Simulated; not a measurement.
# How TiMn3P (model structure) absorbs and reflects light

What colour and refractive index does TiMn3P (model structure) have at this level of theory? The cell was made here by substitution or stacking, whether or not such a phase is known. It was built so: All N replaced by P and Sn replaced by Ti in the Pm-3m structure of Mn3SnN.

Main program and level: unnamed code; DFT, PBE, plane-wave PAW, default files, scalar-relativistic, independent-particle optical response without local fields.

### Step 1. Starting point

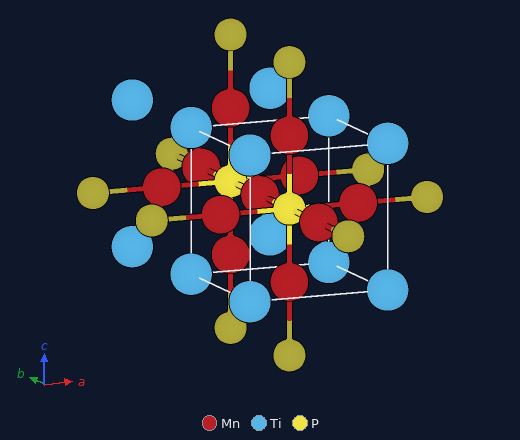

The starting structure, seen slightly off an axis (manganese red, titanium blue, phosphorus yellow). 1×2×1 cells are drawn. Some periodic images of atoms are drawn too.

### Step 2. Relaxation

Spectra hang on bond lengths, so the cell is first brought to its minimum.

This step: DFT, PBE, plane-wave PAW, default files, scalar-relativistic, relaxation.

File input.yaml:

```yaml
crystal:
  lattice:
    - [4.39218182, 0.0, 0.0]
    - [0.0, 4.39218182, 0.0]
    - [0.0, 0.0, 4.39218182]
  atoms:
    - { symbol: Mn, position: [0.5, 0.5, 0.0], spin: 4.0 }
    - { symbol: Mn, position: [0.5, 0.0, 0.5], spin: 4.0 }
    - { symbol: Mn, position: [0.0, 0.5, 0.5], spin: 4.0 }
    - { symbol: Ti, position: [0.0, 0.0, 0.0], spin: 1.0 }
    - { symbol: P, position: [0.5, 0.5, 0.5] }
magnetization:
  spin_polarized: true
kpoints:
  mp_grid: { grid: [5, 5, 5] }
scf:
  occupations: { method: fermi_dirac, width: 0.05 }
hamiltonian:
  xc: pbe
  pseudopotentials: { kind: paw }
output:
  forces: true
  stress: true
relax:
  f_tol: 0.02
  max_steps: 50
  cell: {}
```

Launch:

```
> dft run input.yaml --threads 2 --pin off --max-ram 5120MiB --backend cpu --events-out ev --progress --plain --runs-dir out
```

Numbers of over 12 decimals in the logs are rounded to 6 here.

The program printed:

```text
Engine: dft, x86_64-unknown-linux-gnu
Pseudopotentials: kind: paw
Pseudopotential: Mn, paw, valence charge 15, recommended cutoff 420 eV (normal), Mn.paw
Pseudopotential: Ti, paw, valence charge 12, recommended cutoff 420 eV (normal), Ti.paw
Pseudopotential: P, paw, valence charge 5, recommended cutoff 420 eV (normal), P.paw
Functional definition: PBE
  parameter kappa = 0.804
  parameter beta = 0.066725
  exchange = pbe_x(kappa = kappa, mu = beta*pi^2/3)
  correlation = pbe_c(beta = beta)
Crystal: 5 atoms, lattice volume = 84.731 Å³
Basis set: ecut = 420 eV, 1647 PW (Γ), exchange–correlation on 60×60×60 points (8 copies of the dense FFT grid, shifted against one another)
Bands: 45, of which v1, the nominal top of the filled ones, is band 31 counted from 1 (30 counted from 0)
Symmetry: 48 space group operations
Space group: Pm-3m (ITA 221), of the structure as read, at distance tolerance 4.4e-5 Å
Magnetic group: BNS 221.92 (UNI 1594), of the structure as read, at distance tolerance 4.4e-5 Å
k-points: 10 of 125
Non-local potential: Mn, projectors of the file, l = 0: 3, l = 1: 2, l = 2: 3, l = 3: 1
Non-local potential: Ti, projectors of the file, l = 0: 3, l = 1: 2, l = 2: 3, l = 3: 1
Non-local potential: P, projectors of the file, l = 0: 2, l = 1: 2, l = 2: 2
PAW form: soft (Blöchl's): semilocal exchange-correlation on the pseudo side does not see the compensation charge
PAW one-centre angular grid: Mn, 590 points (default); XC on 64 Gauss nodes
PAW one-centre angular grid: Ti, 590 points (default); XC on 64 Gauss nodes
PAW one-centre angular grid: P, 110 points (default); XC on 64 Gauss nodes
Initial density: superposition of atomic densities (chi_scale 0.1, normalization cell, long waves kept (reshape's long-wave potential 0.00 eV rms))
Starting moments: Σ|m| = 13 μB on 4 of 5 sites
Initial wavefunctions: pseudopotential atomic-orbital guess
Functional: x = pbe(κ = 0.804, μ = 0.219515), c = pbe(β = 0.066725)
iter 1 solved again at ethr=2.28e-3 eV; its pass at ethr=3.10e-3 eV (dr2=1.42e0 eV) is discarded
SCF iter   1: F=—  HF=-14947.488762 eV  |F-HF|=—  |Δ(HF+E_count)|=         —  Δρ=3.44e-2 (↑3.44e-2 ↓2.94e-2)  dr2=1.43e0  dr2_m=6.22e-1  M=10.525 μB ∫|m|=10.966 μB  β_m=0.30  ethr=2.28e-3  ⟨swp⟩=1.1  Hψ=4495  notcnv=0
Mixer restart at iter 1: flushing history
preconditioner: auto → Kerker (q_TF=auto, 2.590 Å⁻¹)  [metal: Δε(μ)=0.036 eV  Ē_g=6.048 eV  σ=0.050 eV  W_gap=0.18  n_scr=26 (ndim 8)  ℏωp=22.1 eV  f_vac=0.000  D(μ)=8.08/eV (n_scr^D=92)]
spin=Collinear: Kerker preconditioning applied to the charge; magnetization (m = ρ↑ − ρ↓) channel mixes plain (no charge-response kernel on spin).
SCF iter   2: F=—  HF=-14948.279799 eV  |F-HF|=—  |Δ(HF+E_count)|=   7.91e-1  Δρ=2.76e-2 (↑2.74e-2 ↓2.76e-2)  dr2=9.85e-1  dr2_m=4.75e-1  M=10.110 μB ∫|m|=10.688 μB  β_m=0.53  ethr=2.28e-3  ⟨swp⟩=2.2  Hψ=1169  notcnv=0
SCF iter   3: F=—  HF=-14950.429997 eV  |F-HF|=—  |Δ(HF+E_count)|=    2.15e0  Δρ=2.11e-2 (↑2.11e-2 ↓1.58e-2)  dr2=1.02e-1  dr2_m=2.40e-1  M=8.749 μB ∫|m|=10.356 μB  β_m=0.72  ethr=1.59e-3  ⟨swp⟩=4.2  Hψ=2016  notcnv=0  defer=3
SCF iter   4: F=—  HF=-14951.117344 eV  |F-HF|=—  |Δ(HF+E_count)|=         —  Δρ=3.04e-2 (↑2.66e-2 ↓3.04e-2)  dr2=5.98e-2  dr2_m=6.10e-1  M=7.183 μB ∫|m|=11.023 μB  β_m=1.00  ethr=1.64e-4  ⟨swp⟩=3.1  Hψ=1969  notcnv=0  defer=56
Mixer restart at iter 4: flushing history
SCF iter   5: F=—  HF=-14951.026399 eV  |F-HF|=—  |Δ(HF+E_count)|=   9.09e-2  Δρ=1.10e-2 (↑1.05e-2 ↓1.10e-2)  dr2=2.95e-1  dr2_m=3.62e-2  M=6.850 μB ∫|m|=11.166 μB  β_m=0.72  ethr=8.06e-5  ⟨swp⟩=2.8  Hψ=1789  notcnv=0  defer=56
SCF iter   6: F=—  HF=-14951.050298 eV  |F-HF|=—  |Δ(HF+E_count)|=   2.39e-2  Δρ=8.94e-3 (↑8.94e-3 ↓2.58e-3)  dr2=5.91e-2  dr2_m=1.29e-2  M=7.019 μB ∫|m|=11.297 μB  β_m=0.62  ethr=8.06e-5  ⟨swp⟩=3.1  Hψ=1977  notcnv=0  defer=75
SCF iter   7: F=—  HF=-14951.031108 eV  |F-HF|=—  |Δ(HF+E_count)|=   1.92e-2  Δρ=2.18e-3 (↑2.18e-3 ↓1.56e-3)  dr2=1.58e-2  dr2_m=6.60e-4  M=6.923 μB ∫|m|=11.210 μB  β_m=0.63  ethr=8.06e-5  ⟨swp⟩=2.5  Hψ=1733  notcnv=0  defer=75
SCF iter   8: F=—  HF=-14951.028058 eV  |F-HF|=—  |Δ(HF+E_count)|=   3.05e-3  Δρ=9.41e-4 (↑5.43e-4 ↓9.41e-4)  dr2=9.21e-4  dr2_m=1.62e-4  M=6.946 μB ∫|m|=11.208 μB  β_m=0.81  ethr=2.54e-5  ⟨swp⟩=2.0  Hψ=1249  notcnv=0  defer=75
SCF iter   9: F=—  HF=-14951.029417 eV  |F-HF|=—  |Δ(HF+E_count)|=   1.36e-3  Δρ=6.99e-4 (↑2.36e-4 ↓6.99e-4)  dr2=3.99e-4  dr2_m=1.05e-4  M=6.942 μB ∫|m|=11.188 μB  β_m=0.91  ethr=1.49e-6  ⟨swp⟩=2.0  Hψ=1417  notcnv=0  defer=75
SCF iter  10: F=—  HF=-14951.029640 eV  |F-HF|=—  |Δ(HF+E_count)|=   2.23e-4  Δρ=2.96e-4 (↑2.37e-4 ↓2.96e-4)  dr2=2.10e-4  dr2_m=1.78e-5  M=6.935 μB ∫|m|=11.188 μB  β_m=0.94  ethr=6.43e-7  ⟨swp⟩=2.0  Hψ=1601  notcnv=0  defer=75
SCF iter  11: F=—  HF=-14951.029630 eV  |F-HF|=—  |Δ(HF+E_count)|=   9.83e-6  Δρ=8.93e-5 (↑7.07e-5 ↓8.93e-5)  dr2=1.89e-5  dr2_m=1.62e-6  M=6.937 μB ∫|m|=11.188 μB  β_m=0.97  ethr=3.39e-7  ⟨swp⟩=1.4  Hψ=933  notcnv=0  defer=75
SCF iter  12: F=—  HF=-14951.029641 eV  |F-HF|=—  |Δ(HF+E_count)|=   1.12e-5  Δρ=2.47e-5 (↑1.19e-5 ↓2.47e-5)  dr2=1.16e-6  dr2_m=1.19e-7  M=6.937 μB ∫|m|=11.187 μB  β_m=0.98  ethr=3.05e-8  ⟨swp⟩=2.0  Hψ=1067  notcnv=0  defer=75
SCF iter  13: F=—  HF=-14951.029641 eV  |F-HF|=—  |Δ(HF+E_count)|=   5.87e-8  Δρ=2.52e-6 (↑2.40e-6 ↓2.52e-6)  dr2=7.07e-9  dr2_m=3.48e-9  M=6.937 μB ∫|m|=11.187 μB  β_m=0.99  ethr=1.87e-9  ⟨swp⟩=2.0  Hψ=1117  notcnv=0  defer=75
SCF iter  14: F=-14951.029641 eV  HF=-14951.029641 eV  |F-HF|=1.28e-9  |Δ(HF+E_count)|=   1.21e-9  Δρ=7.35e-7 (↑7.35e-7 ↓6.32e-7)  dr2=1.52e-9  dr2_m=1.01e-10  M=6.937 μB ∫|m|=11.187 μB  ethr=1.14e-11  ⟨swp⟩=1.9  Hψ=2869  notcnv=0
SCF 1 converged in 14 iterations: F = -14951.029641 eV  dr2 = 1.52e-9
  greatest PAW one-centre occupation: 1.002 electrons in one spin orbital (limit 2), on the Mn atom at site 2 (counted from 0), in its partial waves of l = 1
relax step   1: F+E_penalty+E_count = -14951.02964130 eV  Δ(F+E_penalty+E_count) = +0.000e0 eV  max|allowed force component| = 5.583e-29 eV/Å  Δτ_max = 0.0000 Å  P = -6.791 GPa  Ω = 84.731 Å³  (14 SCF iters, dr2 threshold 1.00e-7 eV, accepted)
Crystal: 5 atoms, lattice volume = 80.692 Å³
Basis set: ecut = 420 eV, 1575 PW (Γ), exchange–correlation on 60×60×60 points (8 copies of the dense FFT grid, shifted against one another)
Initial density: handed on by an earlier stage of this run
Starting moments: Σ|m| = 13 μB on 4 of 5 sites; this step starts from the density that it was given
Initial wavefunctions: those handed on with the density
[...]
relax step   7: F+E_penalty+E_count = -14951.28762288 eV  Δ(F+E_penalty+E_count) = -2.381e-2 eV  max|allowed force component| = 4.472e-29 eV/Å  Δτ_max = 0.0000 Å  P = -0.370 GPa  Ω = 72.183 Å³  energy of the carried Pulay correction = +3.258e-3 eV  (18 SCF iters, accepted)
[...]
relax step   8: F+E_penalty+E_count = -14951.28792530 eV  Δ(F+E_penalty+E_count) = -3.024e-4 eV  max|allowed force component| = 1.123e-28 eV/Å  Δτ_max = 0.0000 Å  P = +0.043 GPa  Ω = 71.952 Å³  energy of the carried Pulay correction = +3.323e-3 eV  (9 SCF iters, dr2 threshold 3.43e-7 eV, accepted)
Initial wavefunctions: pseudopotential atomic-orbital guess (no wavefunctions were taken with the density)
iter 1 solved again at ethr=2.14e-7 eV; its pass at ethr=3.10e-3 eV (dr2=1.33e-4 eV) is discarded
SCF iter   1: F=—  HF=-14951.285028 eV  |F-HF|=—  |Δ(HF+E_count)|=         —  Δρ=2.41e-4 (↑2.41e-4 ↓1.53e-4)  dr2=6.11e-5  dr2_m=6.59e-6  M=4.031 μB ∫|m|=6.779 μB  β_m=0.65  ethr=2.14e-7  ⟨swp⟩=3.8  Hψ=6174  notcnv=0
preconditioner: auto → none  [metal: Δε(μ)=0.002 eV  Ē_g=5.964 eV  σ=0.050 eV  W_gap=0.01  n_scr=6 (ndim 8)  ℏωp=24.0 eV  f_vac=0.000  D(μ)=3.81/eV (n_scr^D=32)]
SCF iter   2: F=—  HF=-14951.285005 eV  |F-HF|=—  |Δ(HF+E_count)|=   2.28e-5  Δρ=1.70e-4 (↑1.70e-4 ↓9.94e-5)  dr2=3.78e-5  dr2_m=1.42e-6  M=4.032 μB ∫|m|=6.782 μB  β_m=0.39  ethr=9.86e-8  ⟨swp⟩=2.0  Hψ=1226  notcnv=0
SCF iter   3: F=—  HF=-14951.285016 eV  |F-HF|=—  |Δ(HF+E_count)|=   1.12e-5  Δρ=6.44e-5 (↑6.44e-5 ↓4.83e-5)  dr2=2.00e-6  dr2_m=8.23e-7  M=4.031 μB ∫|m|=6.780 μB  β_m=0.45  ethr=6.10e-8  ⟨swp⟩=2.2  Hψ=1404  notcnv=0
SCF iter   4: F=—  HF=-14951.285027 eV  |F-HF|=—  |Δ(HF+E_count)|=   1.08e-5  Δρ=2.13e-5 (↑1.38e-5 ↓2.13e-5)  dr2=4.75e-7  dr2_m=5.58e-8  M=4.031 μB ∫|m|=6.780 μB  β_m=0.67  ethr=3.22e-9  ⟨swp⟩=2.5  Hψ=1442  notcnv=0
SCF iter   5: F=—  HF=-14951.285035 eV  |F-HF|=—  |Δ(HF+E_count)|=   8.60e-6  Δρ=1.47e-5 (↑1.28e-5 ↓1.47e-5)  dr2=7.20e-7  dr2_m=3.83e-9  M=4.031 μB ∫|m|=6.780 μB  β_m=0.60  ethr=7.66e-10  ⟨swp⟩=2.1  Hψ=1451  notcnv=0
SCF iter   6: F=—  HF=-14951.285038 eV  |F-HF|=—  |Δ(HF+E_count)|=   3.11e-6  Δρ=6.71e-6 (↑6.71e-6 ↓5.46e-6)  dr2=1.04e-7  dr2_m=1.21e-9  M=4.031 μB ∫|m|=6.780 μB  β_m=0.74  ethr=7.66e-10  ⟨swp⟩=2.3  Hψ=1413  notcnv=0
SCF iter   7: F=—  HF=-14951.285039 eV  |F-HF|=—  |Δ(HF+E_count)|=   7.25e-7  Δρ=2.25e-6 (↑1.95e-6 ↓2.25e-6)  dr2=1.60e-8  dr2_m=1.75e-10  M=4.031 μB ∫|m|=6.780 μB  β_m=0.87  ethr=1.67e-10  ⟨swp⟩=2.8  Hψ=1566  notcnv=0
SCF iter   8: F=—  HF=-14951.285039 eV  |F-HF|=—  |Δ(HF+E_count)|=   5.32e-8  Δρ=1.79e-6 (↑1.79e-6 ↓8.99e-7)  dr2=2.90e-9  dr2_m=7.44e-10  M=4.031 μB ∫|m|=6.780 μB  β_m=0.82  ethr=2.58e-11  ⟨swp⟩=3.0  Hψ=1708  notcnv=0
SCF iter   9: F=—  HF=-14951.285039 eV  |F-HF|=—  |Δ(HF+E_count)|=   7.22e-9  Δρ=1.25e-6 (↑1.25e-6 ↓9.62e-7)  dr2=8.72e-10  dr2_m=6.01e-10  M=4.031 μB ∫|m|=6.780 μB  β_m=0.91  ethr=4.67e-12  ⟨swp⟩=2.0  Hψ=1224  notcnv=0
SCF iter  10: F=—  HF=-14951.285039 eV  |F-HF|=—  |Δ(HF+E_count)|=   1.58e-9  Δρ=1.49e-6 (↑1.49e-6 ↓4.82e-7)  dr2=2.44e-9  dr2_m=1.98e-10  M=4.031 μB ∫|m|=6.780 μB  β_m=0.95  ethr=1.41e-12  ⟨swp⟩=2.5  Hψ=1522  notcnv=0
SCF iter  11: F=—  HF=-14951.285039 eV  |F-HF|=—  |Δ(HF+E_count)|=   2.32e-9  Δρ=8.47e-7 (↑8.47e-7 ↓3.27e-7)  dr2=8.13e-10  dr2_m=5.78e-11  M=4.031 μB ∫|m|=6.780 μB  β_m=0.71  ethr=1.41e-12  ⟨swp⟩=3.0  Hψ=1729  notcnv=0
SCF iter  12: F=—  HF=-14951.285039 eV  |F-HF|=—  |Δ(HF+E_count)|=  6.97e-10  Δρ=2.34e-7 (↑2.34e-7 ↓8.32e-8)  dr2=5.56e-11  dr2_m=5.41e-12  M=4.031 μB ∫|m|=6.780 μB  β_m=0.85  ethr=1.31e-12  ⟨swp⟩=2.2  Hψ=1320  notcnv=0
SCF iter  13: F=—  HF=-14951.285039 eV  |F-HF|=—  |Δ(HF+E_count)|=  4.18e-11  Δρ=4.24e-8 (↑4.24e-8 ↓1.75e-8)  dr2=1.68e-12  dr2_m=2.49e-13  M=4.031 μB ∫|m|=6.780 μB  β_m=0.86  ethr=1.00e-12  ⟨swp⟩=1.8  Hψ=967  notcnv=0
SCF iter  14: F=-14951.285039 eV  HF=-14951.285039 eV  |F-HF|=5.46e-12  |Δ(HF+E_count)|=  1.82e-12  Δρ=1.65e-8 (↑1.40e-8 ↓1.65e-8)  dr2=6.44e-13  dr2_m=3.03e-15  M=4.031 μB ∫|m|=6.780 μB  ethr=1.00e-12  ⟨swp⟩=3.0  Hψ=2441  notcnv=0
the starting moments were not kept: 1 of 4 ended reversed and 3 kept their direction, counting a site from 0.1 μB. The largest reversed, site 3 (counted from 0, in the order of the report's site_moments_mub), started with +1.0 μB and closes at -9.5e-1 μB in its sphere.
SCF 9 converged in 14 iterations: F = -14951.285039 eV  dr2 = 6.44e-13
  greatest PAW one-centre occupation: 1.001 electrons in one spin orbital (limit 2), on the Mn atom at site 2 (counted from 0), in its partial waves of l = 1
relax step   9: F+E_penalty+E_count = -14951.28503920 eV  Δ(F+E_penalty+E_count) = +2.886e-3 eV  max|allowed force component| = 1.256e-28 eV/Å  Δτ_max = 0.0000 Å  P = +0.039 GPa  Ω = 71.952 Å³  stress off target by 3.94e-2 GPa  SCF on the basis re-selected at this cell (its energy is not comparable with the rows above)  (14 SCF iters)
basis re-selected at this cell: Δ(F+E_penalty+E_count) = +2.886e-3 eV, ΔP = -0.004 GPa vs the last step (what re-selecting the basis moved, of the pressure what is left beyond the Pulay correction that the steps carried, after the strain that the cell walked since its last selection, with what the two solves' SCF thresholds leave and, on support functions, any second-order correction that the steps lacked; it is no m [...]
SCF converged after 14 iterations
Magnetization: 4.0312 μB (33.0156 up, 28.9844 down)
Absolute magnetization: 6.7802 μB (∫|ρ↑−ρ↓|, with the PAW one-centre terms)
Spin contamination: 0.6456 ħ² per cell (⟨S²⟩ above its minimum at these occupations)
Per-site moments (μB) at R_I (Å): [(1.633043, 0.857842), (1.633043, 0.857842), (1.633043, 0.857842), (-0.951203, 1.213172), (-0.082933, 0.857842)]
Free energy (F): -14951.285039 eV
Harris-Foulkes:  -14951.285039 eV  (|F-HF|=5.46e-12)
Internal energy: -14951.253314 eV  (E = F + TS)
E sigma→0 (E₀):  -14951.269176 eV
Entropy (-TS):   -0.031725 eV (-6.345 meV/atom)
Fermi energy:    14.175804 eV
--- Per-component energies (eV) ---
  E_band       = -863.097124
  E_kinetic    = 1271.628092
  E_local      = -7061.095475  (includes V_loc(G=0)·N_el)
  E_nonlocal   = 767.118280
  E_hartree    = 2930.817247
  E_xc         = -503.807451
  E_vxc        = -624.251739  (∫ρ·V_xc dr)
  E_paw        = -5518.963503  (= ΣΔE_a)
  E_vpaw       = -1078.130823  (= ΣTr[D̂ρ^β])
  E_aug_tail   = 0.000118  (compensation charges beyond the density's cutoff)
  E_ewald      = -6836.950622
  E_smearing   = -0.031725  (= −TS)
  E_closure    = 0.000000  (closes the sum)
  Σ components = -14951.285039   (vs F -14951.285039, Δ=0.00e0)
--- Forces (eV/Å), atoms counted from 1 ---
  atom   1  Mn     0.00000000     0.00000000     0.00000000
  atom   2  Mn    -0.00000000     0.00000000    -0.00000000
  atom   3  Mn     0.00000000    -0.00000000     0.00000000
  atom   4  Ti    -0.00000000     0.00000000    -0.00000000
  atom   5  P     -0.00000000     0.00000000     0.00000000
  max |Σ_I F_I| component: 7.78e-29 eV/Å
--- Stress (GPa, compression-positive) ---
        0.039389       0.000000       0.000000
        0.000000       0.039389      -0.000000
        0.000000      -0.000000       0.039389
  P = ⅓ Tr σ = 0.0394 GPa (0.394 kbar)
--- Relaxed structure (8 steps of the walk, 7 accepted, 1 SCFs on fresh bases) ---
  F+E_penalty+E_count = -14951.28503920 eV   max|allowed force component| = 1.256e-28 eV/Å   (the final SCF, on the basis selected at the relaxed cell)
  cell:  # Å, volume = 71.9515 Å³
    - [4.159234, 0, 0]
    - [0, 4.159234, 0]
    - [0, 0, 4.159234]
  atoms:
    - { symbol: Mn, position: [0.500000, 0.500000, 0] }
    - { symbol: Mn, position: [0.500000, 0, 0.500000] }
    - { symbol: Mn, position: [0, 0.500000, 0.500000] }
    - { symbol: Ti, position: [0, 0, 0] }
    - { symbol: P, position: [0.500000, 0.500000, 0.500000] }
```

Wall time 36 s (2 threads of Intel Xeon Platinum 8259CL at 2.50GHz (Skylake/Cascade Lake), shared host); peak memory 0.49 GiB.

The steps of the relaxation:

```csv
step,energy less that of the first step (eV),largest force component (eV/Å),pressure (GPa),volume (Å³)
1,0.0000,0.0000,-6.79,84.73
2,-0.1347,0.0000,-3.45,80.69
3,-0.1733,0.0000,-0.24,76.90
4,-0.1738,0.0000,-0.22,76.63
5,-0.2342,0.0000,-3.36,74.11
6,0.1380,0.0000,18.02,63.35
7,-0.2580,0.0000,-0.37,72.18
8,-0.2583,0.0000,0.04,71.95
9*,-0.2554,0.0000,0.04,71.95
```

Relaxation steps marked * repeat the geometry before them on a plane-wave basis chosen anew for their cell, so energy and pressure can jump there. Relaxation step 6 was tried and not accepted.

The run keeps the 48 symmetry operations that it works with, so distortions that break them were not tested.

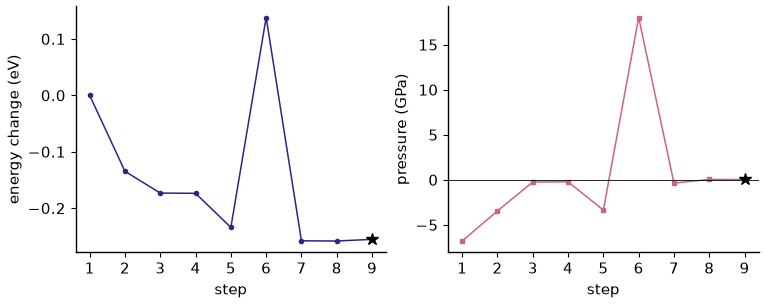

Energy and pressure along the relaxation. Stars mark steps on a basis chosen anew.

```csv
"conventional cell, symmetrised",before,after,change
a (Å),4.392,4.159,-5.3 %
b (Å),4.392,4.159,-5.3 %
c (Å),4.392,4.159,-5.3 %
volume (Å³/atom),16.95,14.39,-15.1 %
```

Final coordinates:

```cif
data_structure
_symmetry_space_group_name_H-M 'P 1'
_symmetry_Int_Tables_number 1
_cell_length_a 4.1592
_cell_length_b 4.1592
_cell_length_c 4.1592
_cell_angle_alpha 90.000
_cell_angle_beta 90.000
_cell_angle_gamma 90.000
_cell_volume 71.95
loop_
_atom_site_label
_atom_site_type_symbol
_atom_site_fract_x
_atom_site_fract_y
_atom_site_fract_z
_atom_site_occupancy
Mn1 Mn 0.50000 0.50000 0.00000 1
Mn2 Mn 0.50000 0.00000 0.50000 1
Mn3 Mn 0.00000 0.50000 0.50000 1
Ti4 Ti 0.00000 0.00000 0.00000 1
P5 P 0.50000 0.50000 0.50000 1
```

The relaxation ends with a pressure of 0.04 GPa.

[end of part 1 of 2]

[Logs are printed without paths, hosts, clocks, repeated set-up lines and the standing remarks that a program may print on its own settings, such as how far it seeks lower states.]

[Hosts, paths, dates, database ids (printed as entryN), source tags and the programs' standing remarks are cut or masked in the printed files.]
